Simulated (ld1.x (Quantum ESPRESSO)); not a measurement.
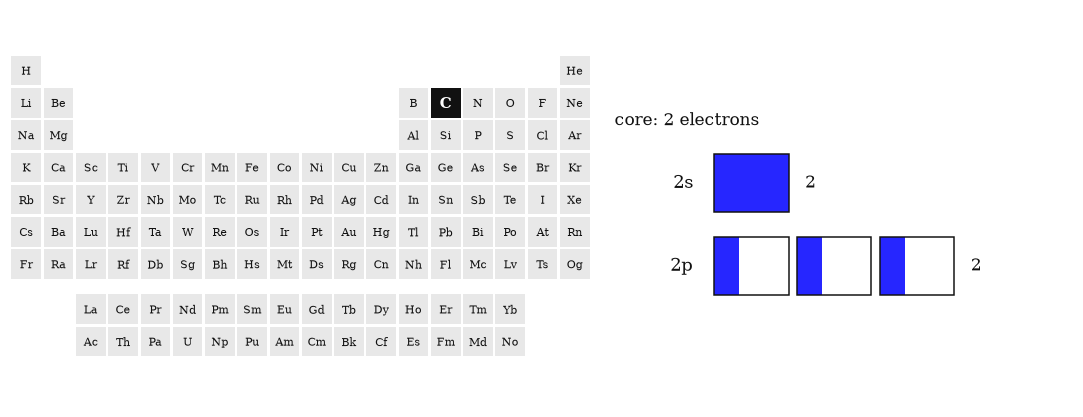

Figure 1. Left, the place of carbon in the periodic table; right, the valence shells of the reference configuration: a box for each of the 2l + 1 orbitals, shaded by the share of the shell that is filled, with the electron count at the right.

Run report: C, pseudopotential generation (part 1 of 2)

System: carbon (C, Z = 6), core [He], reference valence 2s2 2p2, valence charge 4.
Method: ultrasoft potential, Wu–Cohen, scalar-relativistic, made with ld1.x (Quantum ESPRESSO) 7.5.

**Input**
```
 &input
   title='C', zed=6., rel=1, dft='WC', iswitch=3,
   config='[He] 2s2 2p2',
   nld=2, rlderiv=2.30, eminld=-3.0, emaxld=5.0, deld=0.02
 /
 &inputp
   pseudotype=3, tm=.true., lloc=-2, rcloc=0.75,
   nlcc=.true.,
   which_augfun='PSQ', rmatch_augfun_nc=.true.,
   file_pseudopw='C.UPF', file_wfcaegen='ae.wfc', file_wfcncgen='nc.wfc', file_beta='beta', file_chi='chi', file_wfcusgen='us.wfc'
 /
4
2S  1  0   2.00   0.00  0.70  0.95  0.0
2S  1  0   0.00   2.80  0.70  0.95  0.0
2P  2  1   2.00   0.00  1.90  2.10  0.0
2P  2  1   0.00   0.05  1.90  2.10  0.0
 &test
   configts(1)='2s2 2p2'
 /
```

**Input of the test run**
```
 &input
   title='C', zed=6., rel=1, dft='WC', iswitch=2,
   config='[He] 2s2 2p2'
 /
 &test
   file_pseudo='C.UPF', nconf=8,
   configts(1)='2s2 2p2',
   configts(2)='2s2 2p1',
   configts(3)='2s2 2p0',
   configts(4)='2s1 2p0',
   configts(5)='2s1 2p3',
   configts(6)='2s1 2p2',
   configts(7)='2s0 2p4',
   configts(8)='2s2 2p1.5'
 /
```

Hardware: 1 CPU thread, shared host.

Run as:
```bash
ld1.x < C.in > C.out
```

**Output**
```
     Program LD1 v.7.5
     --------------------------- All-electron run ----------------------------

     C
     scalar relativistic calculation

     atomic number is  6.00
     dft =WC   lsd =0 sic =0 latt =0  beta=0.20 tr2=1.0E-14
     Exchange-correlation= WC
                           (   1   4  11   4   0   0   0)
     mesh =1073 r(mesh) = 100.30751 a.u. xmin = -7.00 dx = 0.01250
     1 Ry =  13.60569312 eV, c = 137.03599908

     n l     nl                  e(Ry)          e(Ha)          e(eV)
     1 0     1S 1( 2.00)       -20.0489       -10.0244      -272.7788
     2 0     2S 1( 2.00)        -1.0045        -0.5022       -13.6663
     2 1     2P 1( 2.00)        -0.3853        -0.1926        -5.2417

     final scf error:  2.0E-15 reached in  22 iterations

     Etot =     -75.342515 Ry,     -37.671257 Ha,   -1025.087134 eV

     Ekin =      75.140158 Ry,      37.570079 Ha,    1022.333925 eV
     Encl =    -175.898554 Ry,     -87.949277 Ha,   -2393.221741 eV
     Eh   =      35.375590 Ry,      17.687795 Ha,     481.309418 eV
     Exc  =      -9.959708 Ry,      -4.979854 Ha,    -135.508737 eV

     normalization and overlap integrals

     s(1S/1S) =  1.000000  <r> =   0.2711  <r2> =    0.0996  r(max) =   0.1752
     s(2S/2S) =  1.000000  <r> =   1.5739  <r2> =    2.9985  r(max) =   1.2162
     s(2P/2P) =  1.000000  <r> =   1.7938  <r2> =    4.2238  r(max) =   1.2011

     ------------------------ End of All-electron run ------------------------

     --------------------- Generating US pseudopotential ---------------------

      Generating local potential from pseudized AE potential:
      Matching radius rcloc =   0.7500
      Enforcing V''(0)=0 (lloc=-2)

      Local pseudo, rcloc= 0.747 Estimated cut-off energy=    50.56 Ry

      Computing core charge for nlcc:

       r > 0.52 : true rho core
       r < 0.52 : rho core = a sin(br)/r    a=   4.40  b=   5.02

      Integrated core pseudo-charge :   0.64
      Wfc-us  2S rcutus= 0.959  Estimated cut-off energy=    45.67 Ry
      Wfc-us  2S rcutus= 0.959  Estimated cut-off energy=    51.50 Ry
      Wfc-us  2P rcutus= 2.082  Estimated cut-off energy=    18.10 Ry
      Wfc-us  2P rcutus= 2.082  Estimated cut-off energy=    20.86 Ry

     Q pseudized with Bessel functions
     Expected ecutrho=     354.2288 due to l1=  0   l2=  1

     ------------------- End of pseudopotential generation -------------------

     --------------------------- All-electron run ----------------------------

     C
     scalar relativistic calculation

     atomic number is  6.00
     dft =WC   lsd =0 sic =0 latt =0  beta=0.20 tr2=1.0E-14
     Exchange-correlation= WC
                           (   1   4  11   4   0   0   0)
     mesh =1073 r(mesh) = 100.30751 a.u. xmin = -7.00 dx = 0.01250
     1 Ry =  13.60569312 eV, c = 137.03599908

     n l     nl                  e(Ry)          e(Ha)          e(eV)
     1 0     1S 1( 2.00)       -20.0489       -10.0244      -272.7788
     2 0     2S 1( 2.00)        -1.0045        -0.5022       -13.6663
     2 1     2P 1( 2.00)        -0.3853        -0.1926        -5.2417

     final scf error:  2.0E-15 reached in  22 iterations

     Etot =     -75.342515 Ry,     -37.671257 Ha,   -1025.087134 eV

     Ekin =      75.140158 Ry,      37.570079 Ha,    1022.333925 eV
     Encl =    -175.898554 Ry,     -87.949277 Ha,   -2393.221741 eV
     Eh   =      35.375590 Ry,      17.687795 Ha,     481.309418 eV
     Exc  =      -9.959708 Ry,      -4.979854 Ha,    -135.508737 eV

     normalization and overlap integrals

     s(1S/1S) =  1.000000  <r> =   0.2711  <r2> =    0.0996  r(max) =   0.1752
     s(2S/2S) =  1.000000  <r> =   1.5739  <r2> =    2.9985  r(max) =   1.2162
     s(2P/2P) =  1.000000  <r> =   1.7938  <r2> =    4.2238  r(max) =   1.2011

     ------------------------ End of All-electron run ------------------------

     Computing logarithmic derivative in   2.28647
     Computing logarithmic derivative in   2.28647
     Computing the partial wave expansion
     R is outside the sphere for l=    0 j= 0.00
     R is outside the sphere for l=    0 j= 0.00
     R is outside the sphere for l=    1 j= 0.00
     R is outside the sphere for l=    1 j= 0.00

     ---------------------- Testing the pseudopotential ----------------------

     C
     scalar relativistic calculation

     atomic number is  6.00   valence charge is  4.00
     dft =WC   lsd =0 sic =0 latt =0  beta=0.20 tr2=1.0E-14
     mesh =1073 r(mesh) = 100.30751 xmin = -7.00 dx = 0.01250

     n l     nl             e AE (Ry)        e PS (Ry)    De AE-PS (Ry)
     1 0     2S   1( 2.00)       -1.00445       -1.00446        0.00001
     2 1     2P   1( 2.00)       -0.38526       -0.38526        0.00000

     eps = 5.7E-18  iter =  4

     Etot =     -75.342515 Ry,     -37.671257 Ha,   -1025.087134 eV
     Etotps =   -11.744008 Ry,      -5.872004 Ha,    -159.785370 eV

     Ekin =       4.357976 Ry,       2.178988 Ha,      59.293280 eV
     Encl =     -24.138766 Ry,     -12.069383 Ha,    -328.424647 eV
     Ehrt =       8.778305 Ry,       4.389152 Ha,     119.434919 eV
     Ecxc =      -3.959627 Ry,      -1.979814 Ha,     -53.873472 eV
     (Ecc =      -0.964179 Ry,      -0.482090 Ha,     -13.118329 eV)
     Epseu=       3.218105 Ry,       1.609053 Ha,      43.784550 eV

     ---------------------- End of pseudopotential test ----------------------
```

**Output of the test run (extracts)**
```
     ---------------------- Testing the pseudopotential ----------------------

     C
     scalar relativistic calculation

     atomic number is  6.00   valence charge is  4.00
     dft =WC   lsd =0 sic =0 latt =0  beta=0.20 tr2=1.0E-14
     mesh =1073 r(mesh) = 100.30751 xmin = -7.00 dx = 0.01250

     n l     nl             e AE (Ry)        e PS (Ry)    De AE-PS (Ry)
     1 0     2S   1( 2.00)       -1.00445       -1.00446        0.00001
     2 1     2P   1( 2.00)       -0.38526       -0.38526        0.00000

     eps = 5.7E-18  iter =  4

     Etot =     -75.342515 Ry,     -37.671257 Ha,   -1025.087134 eV
     Etotps =   -11.744008 Ry,      -5.872004 Ha,    -159.785370 eV

     Ekin =       4.357976 Ry,       2.178988 Ha,      59.293280 eV
     Encl =     -24.138766 Ry,     -12.069383 Ha,    -328.424647 eV
     Ehrt =       8.778305 Ry,       4.389152 Ha,     119.434919 eV
     Ecxc =      -3.959627 Ry,      -1.979814 Ha,     -53.873472 eV
     (Ecc =      -0.964179 Ry,      -0.482090 Ha,     -13.118329 eV)
     Epseu=       3.218105 Ry,       1.609053 Ha,      43.784550 eV

     ---------------------- End of pseudopotential test ----------------------

     ---------------------- Testing the pseudopotential ----------------------

     C
     scalar relativistic calculation

     atomic number is  6.00   valence charge is  4.00
     dft =WC   lsd =0 sic =0 latt =0  beta=0.20 tr2=1.0E-14
     mesh =1073 r(mesh) = 100.30751 xmin = -7.00 dx = 0.01250

     n l     nl             e AE (Ry)        e PS (Ry)    De AE-PS (Ry)
     1 0     2S   1( 2.00)       -1.88686       -1.88705        0.00020
     2 1     2P   1( 1.00)       -1.24583       -1.24725        0.00142

     eps = 3.8E-15  iter =  7

     Etot =     -74.547584 Ry,     -37.273792 Ha,   -1014.271551 eV
     Etotps =   -10.948266 Ry,      -5.474133 Ha,    -148.958752 eV
     dEtot_ae =       0.794931 Ry
     dEtot_ps =       0.795742 Ry,   Delta E=      -0.000811 Ry

     Ekin =       3.564183 Ry,       1.782091 Ha,      48.493174 eV
     Encl =     -19.672234 Ry,      -9.836117 Ha,    -267.654382 eV
     Ehrt =       5.552483 Ry,       2.776242 Ha,      75.545381 eV
     Ecxc =      -3.303207 Ry,      -1.651603 Ha,     -44.942420 eV
     (Ecc =      -0.964179 Ry,      -0.482090 Ha,     -13.118329 eV)
     Epseu=       2.910509 Ry,       1.455255 Ha,      39.599494 eV

     ---------------------- End of pseudopotential test ----------------------

     ---------------------- Testing the pseudopotential ----------------------

     C
     scalar relativistic calculation

     atomic number is  6.00   valence charge is  4.00
     dft =WC   lsd =0 sic =0 latt =0  beta=0.20 tr2=1.0E-14
     mesh =1073 r(mesh) = 100.30751 xmin = -7.00 dx = 0.01250

     n l     nl             e AE (Ry)        e PS (Ry)    De AE-PS (Ry)
     1 0     2S   1( 2.00)       -2.95862       -2.96459        0.00597  !
     2 1     2P   1( 0.00)       -2.32498       -2.35173        0.02675  !

     eps = 3.8E-16  iter =  7

     Etot =     -72.778307 Ry,     -36.389154 Ha,    -990.199316 eV
     Etotps =    -9.172620 Ry,      -4.586310 Ha,    -124.799858 eV
     dEtot_ae =       2.564207 Ry
     dEtot_ps =       2.571388 Ry,   Delta E=      -0.007180 Ry

     Ekin =       2.324491 Ry,       1.162245 Ha,      31.626307 eV
     Encl =     -13.669319 Ry,      -6.834659 Ha,    -185.980558 eV
     Ehrt =       2.651573 Ry,       1.325786 Ha,      36.076484 eV
     Ecxc =      -2.475679 Ry,      -1.237840 Ha,     -33.683335 eV
     (Ecc =      -0.964179 Ry,      -0.482090 Ha,     -13.118329 eV)
     Epseu=       1.996315 Ry,       0.998157 Ha,      27.161245 eV

     ---------------------- End of pseudopotential test ----------------------

     ---------------------- Testing the pseudopotential ----------------------

     C
     scalar relativistic calculation

     atomic number is  6.00   valence charge is  4.00
     dft =WC   lsd =0 sic =0 latt =0  beta=0.20 tr2=1.0E-14
     mesh =1073 r(mesh) = 100.30751 xmin = -7.00 dx = 0.01250

     n l     nl             e AE (Ry)        e PS (Ry)    De AE-PS (Ry)
     1 0     2S   1( 1.00)       -4.10980       -4.11468        0.00487
     2 1     2P   1( 0.00)       -3.51519       -3.51519        0.00000

     eps = 1.9E-16  iter =  6

     Etot =     -69.247031 Ry,     -34.623515 Ha,    -942.153850 eV
     Etotps =    -5.635650 Ry,      -2.817825 Ha,     -76.676919 eV
     dEtot_ae =       6.095484 Ry
     dEtot_ps =       6.108358 Ry,   Delta E=      -0.012874 Ry

     Ekin =       1.312551 Ry,       0.656275 Ha,      17.858166 eV
     Encl =      -7.158567 Ry,      -3.579283 Ha,     -97.397263 eV
     Ehrt =       0.700953 Ry,       0.350476 Ha,       9.536947 eV
     Ecxc =      -1.648825 Ry,      -0.824412 Ha,     -22.433407 eV
     (Ecc =      -0.964179 Ry,      -0.482090 Ha,     -13.118329 eV)
     Epseu=       1.158239 Ry,       0.579119 Ha,      15.758638 eV

     ---------------------- End of pseudopotential test ----------------------

     ---------------------- Testing the pseudopotential ----------------------

     C
     scalar relativistic calculation

     atomic number is  6.00   valence charge is  4.00
     dft =WC   lsd =0 sic =0 latt =0  beta=0.20 tr2=1.0E-14
     mesh =1073 r(mesh) = 100.30751 xmin = -7.00 dx = 0.01250

     n l     nl             e AE (Ry)        e PS (Ry)    De AE-PS (Ry)
     1 0     2S   1( 1.00)       -1.03746       -1.03598       -0.00147
     2 1     2P   1( 3.00)       -0.41702       -0.41677       -0.00024

     eps = 2.2E-15  iter =  7

     Etot =     -74.722661 Ry,     -37.361330 Ha,   -1016.653595 eV
     Etotps =   -11.124763 Ry,      -5.562381 Ha,    -151.360106 eV
     dEtot_ae =       0.619854 Ry
     dEtot_ps =       0.619246 Ry,   Delta E=       0.000608 Ry

     Ekin =       4.860680 Ry,       2.430340 Ha,      66.132919 eV
     Encl =     -24.105769 Ry,     -12.052885 Ha,    -327.975698 eV
     Ehrt =       8.629497 Ry,       4.314749 Ha,     117.410292 eV
     Ecxc =      -3.923837 Ry,      -1.961919 Ha,     -53.386524 eV
     (Ecc =      -0.964179 Ry,      -0.482090 Ha,     -13.118329 eV)
     Epseu=       3.414667 Ry,       1.707333 Ha,      46.458906 eV

     ---------------------- End of pseudopotential test ----------------------

     ---------------------- Testing the pseudopotential ----------------------

     C
     scalar relativistic calculation

     atomic number is  6.00   valence charge is  4.00
     dft =WC   lsd =0 sic =0 latt =0  beta=0.20 tr2=1.0E-14
     mesh =1073 r(mesh) = 100.30751 xmin = -7.00 dx = 0.01250

     n l     nl             e AE (Ry)        e PS (Ry)    De AE-PS (Ry)
     1 0     2S   1( 1.00)       -1.89429       -1.89072       -0.00357
     2 1     2P   1( 2.00)       -1.25380       -1.25247       -0.00132

     eps = 1.8E-15  iter =  9

     Etot =     -73.906832 Ry,     -36.953416 Ha,   -1005.553670 eV
     Etotps =   -10.309250 Ry,      -5.154625 Ha,    -140.264489 eV
     dEtot_ae =       1.435683 Ry
     dEtot_ps =       1.434758 Ry,   Delta E=       0.000925 Ry

     Ekin =       4.116199 Ry,       2.058100 Ha,      56.003745 eV
     Encl =     -19.888630 Ry,      -9.944315 Ha,    -270.598603 eV
     Ehrt =       5.521668 Ry,       2.760834 Ha,      75.126125 eV
     Ecxc =      -3.303265 Ry,      -1.651633 Ha,     -44.943213 eV
     (Ecc =      -0.964179 Ry,      -0.482090 Ha,     -13.118329 eV)
     Epseu=       3.244778 Ry,       1.622389 Ha,      44.147456 eV

     ---------------------- End of pseudopotential test ----------------------
```

(Continued in part 2.) Outcome of the run: generated.

The calculation behind this took 1.6 s (wall time) on one thread (processor not recorded).
